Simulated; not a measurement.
# Stack of 1T-CrSe2 under Sc2CS2 MXene, unshifted in a perpendicular field

Wanted: the out-of-plane response of the stack of 1T-CrSe2 under Sc2CS2 MXene, unshifted. A positive field points along +c.

Calculated with an electronic-structure code; plane-wave DFT, PBE-D3(BJ), built-in PAW, in the first sound run; inputs show where later runs differ.

**1. The structure**

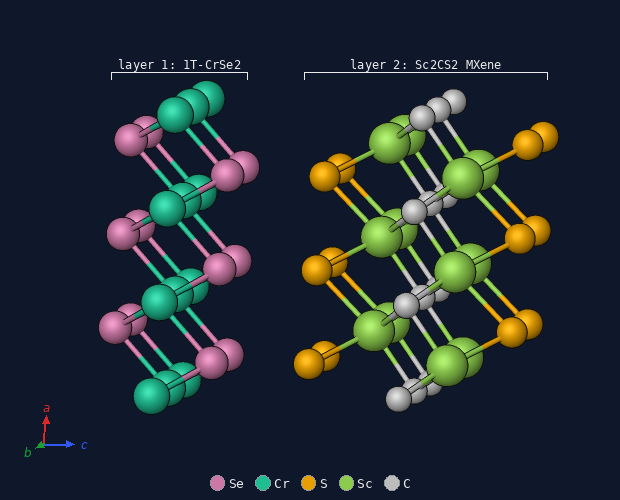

Start, viewed from the side, with the c axis across the page; selenium pink, chromium teal, sulfur orange, scandium green, carbon light grey. 3×2×1 cells are drawn. Some periodic images of atoms are drawn too.

The cell holds 8 atoms: 2 Se, 1 Cr, 2 S, 2 Sc and 1 C. Cell: a = 3.218 Å, b = 3.218 Å, c = 55.835 Å, α = 90.0°, β = 90.0°, γ = 120.0°. Regions: layer 1: 1T-CrSe2, 3 atoms (2 Se and 1 Cr); layer 2: Sc2CS2 MXene, 5 atoms (2 S, 2 Sc and 1 C). Vacuum lies along c.

**2. Relaxing the slab**

The starting cell is a guess, so the in-plane lattice and the atoms are relaxed first, with the slab cut off from its images along the normal.

The input, input.yaml:

```yaml
crystal:
  lattice:
    - [3.21804, 0.0, 0.0]
    - [-1.60902, 2.7869043904, 0.0]
    - [0.0, 0.0, 55.8351232072]
  atoms:
    - { symbol: Se, position: [0.6666666667, 0.3333333333, 0.3886442575] }
    - { symbol: Cr, position: [0.0, 0.0, 0.4179154845], spin: 3.0 }
    - { symbol: Se, position: [0.3333333333, 0.6666666667, 0.4471867115] }
    - { symbol: S, position: [0.3333333333, 0.6666666667, 0.501811826] }
    - { symbol: Sc, position: [0.6666666667, 0.3333333333, 0.5337858545] }
    - { symbol: C, position: [0.0, 0.0, 0.5565837843] }
    - { symbol: Sc, position: [0.3333333333, 0.6666666667, 0.5793817141] }
    - { symbol: S, position: [0.6666666667, 0.3333333333, 0.6113557425] }
  periodic: [true, true, false]
magnetization:
  spin_polarized: true
kpoints:
  mp_grid: { grid: [12, 12, 1] }
hamiltonian:
  xc: pbe
  dispersion: d3bj
scf:
  occupations: { method: fermi_dirac, width: 0.05 }
  convergence: { dr2_threshold: 1.0e-09 }
relax:
  f_tol: 0.004
  max_steps: 90
  cell: {}
output:
  write_potential: true
  write_density: true
  volumetric_format: npy
```

Started as:

```sh
dft run input.yaml --threads 4 --pin off --max-ram 12288MiB --backend cpu --events-out ev --progress --plain --runs-dir out
```

Numbers of over 12 decimals in the logs are rounded to 6 here.

The program printed:

```text
Warning: relax.cell: scf.convergence.dr2_threshold = 1e-9 eV is looser than the 1.58939948991e-10 eV advised for a relaxation that steers and ends on the stress (1e-10 eV for each atom of the cell: 8, times the square of relax.cell.stress_2d_tol = 0.05 N/m over 22.4 Å (the atoms' height at the walk's start and 5 Å past either face), 2.229e-2 GPa, over a crystal's default 0.05). What an SCF threshold leaves in a stress goes as its square root, and in the free energy as the threshold itself, and one threshold admits the most on a small cell: [figures from the program's tests cut] Set scf.convergence.dr2_threshold to 1.58939948991e-10 eV or tighter. [rest of the remark cut]
Engine: dft, aarch64-unknown-linux-gnu
Pseudopotentials: kind: paw
Pseudopotential: Se, paw, valence charge 16, recommended cutoff 420 eV (normal), Se.paw
Pseudopotential: Cr, paw, valence charge 14, recommended cutoff 420 eV (normal), Cr.paw
Pseudopotential: S, paw, valence charge 6, recommended cutoff 420 eV (normal), S.paw
Pseudopotential: Sc, paw, valence charge 11, recommended cutoff 420 eV (normal), Sc.paw
Pseudopotential: C, paw, valence charge 4, recommended cutoff 420 eV (normal), C.paw
Functional definition: PBE
  parameter kappa = 0.804
  parameter beta = 0.066725
  exchange = pbe_x(kappa = kappa, mu = beta*pi^2/3)
  correlation = pbe_c(beta = beta)
Crystal: 8 atoms, lattice volume = 500.750 Å³
Basis set: ecut = 420 eV, 9955 PW (Γ), exchange–correlation on 48×48×750 points (8 copies of the dense FFT grid, shifted against one another)
Bands: 53, of which v1, the nominal top of the filled ones, is band 42 counted from 1 (41 counted from 0)
Symmetry: 6 space group operations
Space group: P3m1 (ITA 156), of the structure as read, at distance tolerance 7.9e-5 Å
Magnetic group: BNS 156.49 (UNI 1279), of the structure as read, at distance tolerance 7.9e-5 Å
k-points: 19 of 144 (time reversal used)
Non-local potential: Se, projectors of the file, l = 0: 2, l = 1: 2, l = 2: 3, l = 3: 1
Non-local potential: Cr, projectors of the file, l = 0: 3, l = 1: 2, l = 2: 3, l = 3: 1
Non-local potential: S, projectors of the file, l = 0: 2, l = 1: 2, l = 2: 2
Non-local potential: Sc, projectors of the file, l = 0: 3, l = 1: 2, l = 2: 3, l = 3: 1
Non-local potential: C, projectors of the file, l = 0: 2, l = 1: 2, l = 2: 1
PAW form: soft (Blöchl's): semilocal exchange-correlation on the pseudo side does not see the compensation charge
PAW one-centre angular grid: Se, 590 points (default); XC on 64 Gauss nodes
PAW one-centre angular grid: Cr, 590 points (default); XC on 64 Gauss nodes
PAW one-centre angular grid: S, 110 points (default); XC on 64 Gauss nodes
PAW one-centre angular grid: Sc, 590 points (default); XC on 64 Gauss nodes
PAW one-centre angular grid: C, 110 points (default); XC on 64 Gauss nodes
Initial density: superposition of atomic densities (neutral atoms: chi_scale 0, normalization atom)
Starting moments: Σ|m| = 3 μB on 1 of 8 sites
Initial wavefunctions: pseudopotential atomic-orbital guess
Functional: x = pbe(κ = 0.804, μ = 0.219515), c = pbe(β = 0.066725)
SCF iter   1: F=—  HF=-20656.596811 eV  |F-HF|=—  |Δ(HF+E_count)|=         —  Δρ=4.29e-2 (↑4.29e-2 ↓2.59e-2)  dr2=3.94e2  dr2_m=6.42e-1  M=1.586 μB ∫|m|=2.493 μB  β_m=0.30  ethr=3.10e-3  ⟨swp⟩=12.1  Hψ=11308  notcnv=0
Mixer restart at iter 1: flushing history
preconditioner: auto → LDOS  [metal: Δε(μ)=0.043 eV  Ē_g=7.875 eV  σ=0.050 eV  W_gap=0.20  n_scr=36 (ndim 8)  ℏωp=10.5 eV  f_vac=0.709  D(μ)=4.44/eV (n_scr^D=22)]
spin=Collinear: LDOS preconditioning applied to the charge; magnetization (m = ρ↑ − ρ↓) channel mixes plain (no charge-response kernel on spin).
SCF iter   2: F=—  HF=-20651.783414 eV  |F-HF|=—  |Δ(HF+E_count)|=    4.81e0  Δρ=2.02e-2 (↑2.02e-2 ↓1.14e-2)  dr2=1.68e2  dr2_m=1.98e-1  M=1.410 μB ∫|m|=2.659 μB  β_m=0.42  ethr=3.10e-3  ⟨swp⟩=4.2  Hψ=5091  notcnv=0  defer=101
SCF iter   3: F=—  HF=-20649.908493 eV  |F-HF|=—  |Δ(HF+E_count)|=    1.87e0  Δρ=4.62e-3 (↑4.62e-3 ↓4.34e-3)  dr2=1.67e1  dr2_m=1.70e-2  M=1.638 μB ∫|m|=2.583 μB  β_m=0.46  ethr=3.10e-3  ⟨swp⟩=3.9  Hψ=4025  notcnv=0  defer=136
SCF iter   4: F=—  HF=-20649.656983 eV  |F-HF|=—  |Δ(HF+E_count)|=   2.52e-1  Δρ=3.62e-3 (↑3.62e-3 ↓1.97e-3)  dr2=3.15e-1  dr2_m=1.63e-2  M=1.803 μB ∫|m|=2.503 μB  β_m=0.56  ethr=3.10e-3  ⟨swp⟩=3.3  Hψ=3274  notcnv=0  defer=145
SCF iter   5: F=—  HF=-20649.666074 eV  |F-HF|=—  |Δ(HF+E_count)|=   9.09e-3  Δρ=1.76e-3 (↑1.76e-3 ↓9.08e-4)  dr2=3.74e-2  dr2_m=5.13e-3  M=1.836 μB ∫|m|=2.519 μB  β_m=0.62  ethr=3.75e-4  ⟨swp⟩=3.2  Hψ=3295  notcnv=0  defer=142
SCF iter   6: F=—  HF=-20649.681355 eV  |F-HF|=—  |Δ(HF+E_count)|=         —  Δρ=3.32e-3 (↑3.32e-3 ↓2.29e-3)  dr2=1.74e-2  dr2_m=3.55e-2  M=2.047 μB ∫|m|=2.701 μB  β_m=0.62  ethr=4.45e-5  ⟨swp⟩=2.8  Hψ=3723  notcnv=0  defer=142
SCF iter   7: F=—  HF=-20649.677628 eV  |F-HF|=—  |Δ(HF+E_count)|=   3.73e-3  Δρ=9.66e-4 (↑6.90e-4 ↓9.66e-4)  dr2=4.83e-2  dr2_m=2.43e-3  M=2.050 μB ∫|m|=2.704 μB  β_m=0.73  ethr=2.07e-5  ⟨swp⟩=2.2  Hψ=3785  notcnv=0  defer=142
SCF iter   8: F=—  HF=-20649.678206 eV  |F-HF|=—  |Δ(HF+E_count)|=   5.78e-4  Δρ=9.88e-4 (↑9.88e-4 ↓7.86e-4)  dr2=8.66e-3  dr2_m=3.38e-3  M=2.097 μB ∫|m|=2.752 μB  β_m=0.68  ethr=2.07e-5  ⟨swp⟩=2.6  Hψ=2817  notcnv=0  defer=139
SCF iter   9: F=—  HF=-20649.677617 eV  |F-HF|=—  |Δ(HF+E_count)|=   5.89e-4  Δρ=6.34e-4 (↑6.34e-4 ↓4.72e-4)  dr2=5.15e-3  dr2_m=1.33e-3  M=2.103 μB ∫|m|=2.764 μB  β_m=0.65  ethr=1.03e-5  ⟨swp⟩=2.6  Hψ=3058  notcnv=0  defer=136
SCF iter  10: F=—  HF=-20649.677439 eV  |F-HF|=—  |Δ(HF+E_count)|=   1.78e-4  Δρ=2.18e-4 (↑2.18e-4 ↓1.34e-4)  dr2=1.65e-3  dr2_m=1.33e-4  M=2.107 μB ∫|m|=2.773 μB  β_m=0.68  ethr=6.14e-6  ⟨swp⟩=1.9  Hψ=2453  notcnv=0  defer=136
SCF iter  11: F=—  HF=-20649.677414 eV  |F-HF|=—  |Δ(HF+E_count)|=   2.52e-5  Δρ=5.40e-5 (↑5.40e-5 ↓2.04e-5)  dr2=6.09e-5  dr2_m=4.06e-6  M=2.103 μB ∫|m|=2.773 μB  β_m=0.73  ethr=1.96e-6  ⟨swp⟩=1.9  Hψ=2683  notcnv=0  defer=136
SCF iter  12: F=—  HF=-20649.677420 eV  |F-HF|=—  |Δ(HF+E_count)|=   5.93e-6  Δρ=3.32e-5 (↑3.32e-5 ↓1.52e-5)  dr2=2.31e-5  dr2_m=2.63e-6  M=2.104 μB ∫|m|=2.775 μB  β_m=0.67  ethr=7.26e-8  ⟨swp⟩=2.8  Hψ=3282  notcnv=0  defer=136
SCF iter  13: F=—  HF=-20649.677420 eV  |F-HF|=—  |Δ(HF+E_count)|=   3.52e-7  Δρ=2.11e-5 (↑2.11e-5 ↓7.54e-6)  dr2=1.06e-5  dr2_m=9.20e-7  M=2.104 μB ∫|m|=2.775 μB  β_m=0.77  ethr=2.75e-8  ⟨swp⟩=1.3  Hψ=2154  notcnv=0  defer=136
[...]
relax step  21: F+E_penalty+E_count = -20650.48268025 eV  Δ(F+E_penalty+E_count) = -1.627e-5 eV  max|allowed force component| = 5.770e-4 eV/Å  Δτ_max = 0.0006 Å  P = +0.001 N/m  Ω = 620.050 Å³  energy of the carried Pulay correction = -5.683e-4 eV  fix = [c, alpha, beta]  reactions: c +0.000 N/m  (8 SCF iters, accepted)
iter 1 solved again at ethr=5.10e-7 eV; its pass at ethr=3.10e-3 eV (dr2=4.28e-4 eV) is discarded
SCF iter   1: F=—  HF=-20650.477409 eV  |F-HF|=—  |Δ(HF+E_count)|=         —  Δρ=5.66e-5 (↑5.66e-5 ↓5.22e-5)  dr2=1.68e-6  dr2_m=2.23e-7  M=2.777 μB ∫|m|=3.279 μB  β_m=0.65  ethr=5.10e-7  ⟨swp⟩=5.2  Hψ=18650  notcnv=0
preconditioner: auto → LDOS  [metal: Δε(μ)=0.002 eV  Ē_g=7.652 eV  σ=0.050 eV  W_gap=0.01  n_scr=28 (ndim 8)  ℏωp=9.4 eV  f_vac=0.751  D(μ)=4.06/eV (n_scr^D=18)]
spin=Collinear: LDOS preconditioning applied to the charge; magnetization (m = ρ↑ − ρ↓) channel mixes plain (no charge-response kernel on spin).
SCF iter   2: F=—  HF=-20650.481870 eV  |F-HF|=—  |Δ(HF+E_count)|=   4.46e-3  Δρ=1.98e-5 (↑1.98e-5 ↓1.83e-5)  dr2=2.44e-7  dr2_m=2.78e-8  M=2.777 μB ∫|m|=3.279 μB  β_m=0.63  ethr=2.00e-9  ⟨swp⟩=4.1  Hψ=4919  notcnv=0
SCF iter   3: F=—  HF=-20650.483144 eV  |F-HF|=—  |Δ(HF+E_count)|=   1.27e-3  Δρ=1.81e-6 (↑1.81e-6 ↓1.67e-6)  dr2=2.04e-8  dr2_m=2.84e-10  M=2.777 μB ∫|m|=3.279 μB  β_m=0.61  ethr=2.90e-10  ⟨swp⟩=4.0  Hψ=3776  notcnv=0
SCF iter   4: F=—  HF=-20650.483229 eV  |F-HF|=—  |Δ(HF+E_count)|=   8.42e-5  Δρ=2.63e-7 (↑2.63e-7 ↓2.09e-7)  dr2=2.05e-9  dr2_m=5.78e-11  M=2.777 μB ∫|m|=3.279 μB  β_m=0.64  ethr=2.43e-11  ⟨swp⟩=4.2  Hψ=4239  notcnv=0
SCF iter   5: F=—  HF=-20650.483230 eV  |F-HF|=—  |Δ(HF+E_count)|=   1.45e-6  Δρ=9.61e-8 (↑9.61e-8 ↓8.09e-8)  dr2=7.00e-10  dr2_m=7.62e-12  M=2.777 μB ∫|m|=3.279 μB  β_m=0.73  ethr=2.44e-12  ⟨swp⟩=3.1  Hψ=3773  notcnv=0
SCF iter   6: F=-20650.483230 eV  HF=-20650.483230 eV  |F-HF|=4.11e-8  |Δ(HF+E_count)|=   7.33e-9  Δρ=1.22e-7 (↑1.22e-7 ↓5.06e-8)  dr2=2.50e-10  dr2_m=1.14e-11  M=2.777 μB ∫|m|=3.279 μB  ethr=1.00e-12  ⟨swp⟩=12.4  Hψ=14126  notcnv=0
WARN: dispersion: an atom stands within reach of a switch of its C6 between two reference coordination numbers of its element: through that C6 alone, e_disp changes by 0.025 eV or more while the distances to its neighbours run over a stretch of 0.05 Å that contains this geometry (sites counted from 0 in the run's list of atoms or, in a supercell that it derives, in that cell's: here a list of 8) — site 1 (Cr): coordination number 6.093 (about 5.92 to 6.26 with every neighbour 0.05 Å farther or nearer), switch near 6.223 between the references 1.827 (weight 1.00) and 10.619 (weight 0.00), e_disp changing by some 0.19 eV. [rest of the remark cut]
SCF 22 converged in 6 iterations: F = -20650.483230 eV  dr2 = 2.50e-10
relax step  22: F+E_penalty+E_count = -20650.48323014 eV  Δ(F+E_penalty+E_count) = -5.499e-4 eV  max|allowed force component| = 5.294e-4 eV/Å  Δτ_max = 0.0000 Å  P = +0.000 N/m  Ω = 620.050 Å³  fix = [c, alpha, beta]  reactions: c +0.000 N/m  stress off target by 1.71e-4 N/m on what of the cell is left free  SCF on the basis re-selected at this cell (its energy is not comparable with the rows above)  (6 SCF iters)
basis re-selected at this cell: Δ(F+E_penalty+E_count) = -5.499e-4 eV, ΔP = -0.000 N/m vs the last step (what re-selecting the basis moved, of the pressure what is left beyond the Pulay correction that the steps carried, after the strain that the cell walked since its last selection, with what the two solves' SCF thresholds leave and, on support functions, any second-order correction that the steps lacked; it is no m [...]
WARN: The output density's exchange-correlation potential varies sharply where the density is thin. Do not read a vacuum level from v_tot or v_xc, or from such a field of the output density. On a cell that repeats whose density bears no net charge and no dipole along the vacuum's axis use v_es (v_loc + v_h of the components); under efield.dipole_correction with no amplitude use v_es + v_field, which holds any externa [...]
SCF converged after 6 iterations
Magnetization: 2.7771 μB (43.3885 up, 40.6115 down)
Absolute magnetization: 3.2725 μB (∫|ρ↑−ρ↓|, with the PAW one-centre terms)
Spin contamination: 0.2657 ħ² per cell (⟨S²⟩ above its minimum at these occupations)
Per-site moments (μB) at R_I (Å): [(-0.069747, 1.024472), (2.605336, 1.016363), (-0.029405, 0.931148), (0.00775313, 0.931148), (-0.00748967, 0.961233), (-0.013301, 0.961233), (0.001315, 1.021723), (-0.017410, 1.021723)]
Free energy (F): -20650.483230 eV
Harris-Foulkes:  -20650.483230 eV  (|F-HF|=4.11e-8)
Internal energy: -20650.450088 eV  (E = F + TS)
E sigma→0 (E₀):  -20650.466659 eV
Entropy (-TS):   -0.033142 eV (-4.143 meV/atom)
Fermi energy:    -6.087097 eV
--- Per-component energies (eV) ---
  E_band       = -2571.565750
  E_kinetic    = 1405.754436
  E_local      = -581312.549903  (includes V_loc(G=0)·N_el)
  E_nonlocal   = -862.752763
  E_hartree    = 289559.637013
  E_xc         = -800.953622
  E_vxc        = -869.771030  (∫ρ·V_xc dr)
  E_paw        = -8229.562199  (= ΣΔE_a)
  E_vpaw       = -51.518349  (= ΣTr[D̂ρ^β])
  E_aug_tail   = -0.000747  (compensation charges beyond the density's cutoff)
  E_ewald      = 279592.681028
  E_disp       = -2.703331  (pairwise vdW)
  E_smearing   = -0.033142  (= −TS)
  E_closure    = -0.000000  (closes the sum)
  Σ components = -20650.483230   (vs F -20650.483230, Δ=0.00e0)
--- Forces (eV/Å), atoms counted from 1 ---
  atom   1  Se     0.00000000     0.00000000     0.00026066
  atom   2  Cr    -0.00000000    -0.00000000    -0.00014931
  atom   3  Se    -0.00000000    -0.00000000     0.00052898
  atom   4  S      0.00000000     0.00000000    -0.00046701
  atom   5  Sc    -0.00000000    -0.00000000    -0.00048471
  atom   6  C      0.00000000     0.00000000     0.00035828
  atom   7  Sc    -0.00000000    -0.00000000    -0.00011687
  atom   8  S     -0.00000000    -0.00000000     0.00006695
  max |Σ_I F_I| component: 3.02e-6 eV/Å
--- 2D stress c σ (N/m, compression-positive) ---
        0.000171       0.000000       0.000000
        0.000000       0.000171      -0.000000
        0.000000      -0.000000       0.000000
  P = ½ c Tr σ = 0.0002 N/m
--- Band table (eV; the first three rows and the last of 38) ---
  k-point 0 ↑: bands = [... 38 lower, -6.8677, -6.2401, -6.1978, -6.1978, -5.3769, -5.3769, -4.1295, -3.5956, ... 7 higher]
  k-point 1 ↑: bands = [... 38 lower, -6.9483, -6.4274, -6.1819, -5.9898, -5.7736, -5.5146, -4.1437, -3.8800, ... 7 higher]
  k-point 2 ↑: bands = [... 38 lower, -7.0515, -6.6354, -6.3372, -6.2167, -5.8978, -5.7908, -4.5658, -4.2055, ... 7 higher]
  k-point 18 ↓: bands = [... 38 lower, -7.3188, -6.7373, -6.4865, -5.7010, -4.5542, -3.9670, -3.8001, -3.3291, ... 7 higher]
  the weakly bound empty levels are not read free of the cell's end (no_gap_told)
--- Relaxed structure (20 steps of the walk, 18 accepted, 2 SCFs on fresh bases) ---
  F+E_penalty+E_count = -20650.48323014 eV   max|allowed force component| = 5.294e-4 eV/Å   (the final SCF, on the basis selected at the relaxed cell)
  cell:  # Å, volume = 620.0503 Å³
    - [3.580918, 0, 0]
    - [-1.790459, 3.101166, 0]
    - [0, 0, 55.8351232072]
  atoms:
    - { symbol: Se, position: [0.666667, 0.333333, 0.409584] }
    - { symbol: Cr, position: [6.0484213459376704e-18, 1.2096842691875342e-17, 0.434231] }
    - { symbol: Se, position: [0.333333, 0.666667, 0.458236] }
    - { symbol: S, position: [0.333333, 0.666667, 0.498665] }
    - { symbol: Sc, position: [0.666667, 0.333333, 0.526106] }
    - { symbol: C, position: [-4.160492585049691e-18, -8.320985170099384e-18, 0.545361] }
    - { symbol: Sc, position: [0.333333, 0.666667, 0.570025] }
    - { symbol: S, position: [0.666667, 0.333333, 0.594456] }
```

Elapsed: 18 min, on 4 threads of Arm Neoverse V1, shared host; peak memory 1.8 GiB.

Step by step:

| step | energy less that of the first step (eV) | largest force component (eV/Å) | volume (Å³) |
| --- | --- | --- | --- |
| 1 | 0.0000 | 0.7293 | 500.75 |
| 2 | -0.2650 | 0.5501 | 530.36 |
| 3 | -0.3164 | 0.5001 | 545.21 |
| 4 | -0.3969 | 0.3274 | 563.45 |
| 5 | -0.4296 | 0.4035 | 575.49 |
| 6 | -0.5790 | 0.5950 | 596.17 |
| 7 | -0.6164 | 0.3445 | 585.51 |
| 8 | -0.6267 | 0.4170 | 593.97 |
| 9 | -0.6714 | 0.6765 | 598.89 |
| 10 | -0.6874 | 1.1847 | 605.82 |
| 11 | -0.5488 | 1.9545 | 609.29 |
| 12 | -0.7276 | 0.5500 | 607.73 |
| 13 | -0.7568 | 0.2046 | 618.66 |
| 14 | -0.7637 | 0.0567 | 613.55 |
| 15 | -0.7641 | 0.0150 | 613.13 |
| 16 | -0.7641 | 0.0024 | 613.19 |
| 17* | -0.8030 | 0.0030 | 613.19 |
| 18 | -0.8051 | 0.0302 | 619.32 |
| 19 | -0.8031 | 0.1934 | 620.84 |
| 20 | -0.8052 | 0.0063 | 620.18 |
| 21 | -0.8053 | 0.0006 | 620.05 |
| 22* | -0.8058 | 0.0005 | 620.05 |

Relaxation steps marked * repeat the geometry before them on a plane-wave basis chosen anew for their cell, so energy and pressure can jump there. Relaxation steps 11, 19 were tried and not accepted.

The run keeps the 6 symmetry operations that it works with, so distortions that break them were not tested.

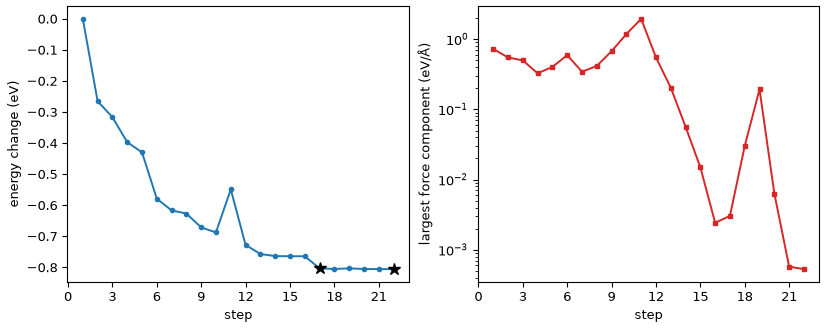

Energy and largest force along the relaxation. Stars mark steps on a basis chosen anew.

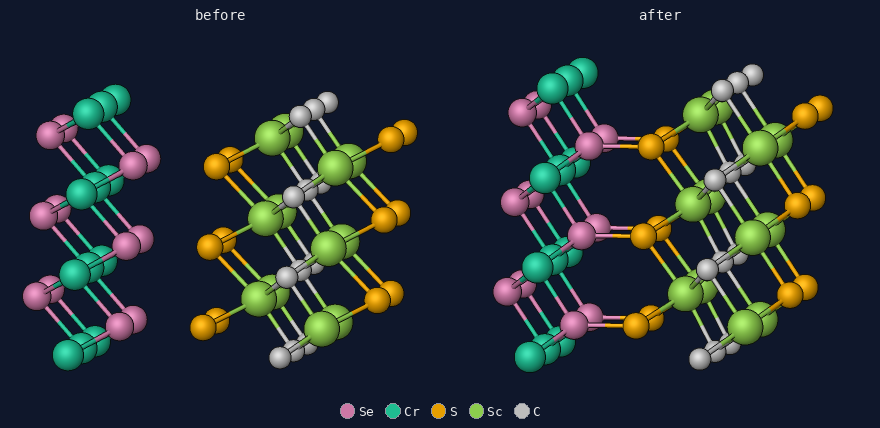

Before and after, at one scale.

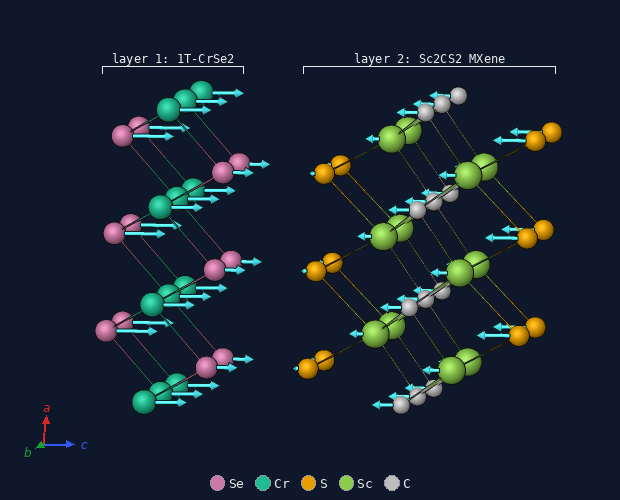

Displacements in the relaxation, exaggerated, measured against the changing cell; the longest in the cell stands for 1.17 Å. 3×2×1 cells are drawn. Some periodic images of atoms are drawn too.

| cell as run | before | after | change |
| --- | --- | --- | --- |
| a (Å) | 3.218 | 3.581 | +11.3 % |
| b (Å) | 3.218 | 3.581 | +11.3 % |

The atoms that moved most (Å, along periodic axes as changes of fractional coordinates times the final cell, across vacuum about the mean position):

| atom | dx | dy | dz | length |
| --- | --- | --- | --- | --- |
| Se1 | 0.000 | 0.000 | 1.169 | 1.169 |
| S8 | 0.000 | 0.000 | -0.944 | 0.944 |
| Cr2 | 0.000 | 0.000 | 0.911 | 0.911 |
| C6 | 0.000 | 0.000 | -0.627 | 0.627 |
| Se3 | 0.000 | 0.000 | 0.617 | 0.617 |
| Sc7 | 0.000 | 0.000 | -0.522 | 0.522 |
| Sc5 | 0.000 | 0.000 | -0.429 | 0.429 |
| S4 | 0.000 | 0.000 | -0.176 | 0.176 |

The relaxed structure:

```cif
data_structure
_symmetry_space_group_name_H-M 'P 1'
_symmetry_Int_Tables_number 1
_cell_length_a 3.5809
_cell_length_b 3.5809
_cell_length_c 55.8351
_cell_angle_alpha 90.000
_cell_angle_beta 90.000
_cell_angle_gamma 120.000
_cell_volume 620.05
loop_
_atom_site_label
_atom_site_type_symbol
_atom_site_fract_x
_atom_site_fract_y
_atom_site_fract_z
_atom_site_occupancy
Se1 Se 0.66667 0.33333 0.40958 1
Cr2 Cr 0.00000 0.00000 0.43423 1
Se3 Se 0.33333 0.66667 0.45824 1
S4 S 0.33333 0.66667 0.49866 1
Sc5 Sc 0.66667 0.33333 0.52611 1
C6 C 0.00000 0.00000 0.54536 1
Sc7 Sc 0.33333 0.66667 0.57003 1
S8 S 0.66667 0.33333 0.59446 1
```

Numbers from this step:

- energy at zero smearing: -20650.4667 eV
- total moment: 2.777 μB
- site moments: -0.06975, 2.605, -0.02940, 0.007753, -0.007490, -0.01330, 0.001315, -0.01741 μB

[end of part 1 of 4]

[Logs are printed without paths, hosts, clocks, repeated set-up lines and the standing remarks that a program may print on its own settings, such as how far it seeks lower states.]

[Hosts, paths, dates, database ids (printed as entryN), source tags and the programs' standing remarks are cut or masked in the printed files.]

[Maps of the electrostatic potential energy from the program leave out the sawtooth potential of an applied field or a dipole correction, so their vacuum need not be flat; planar profiles and work functions include it.]
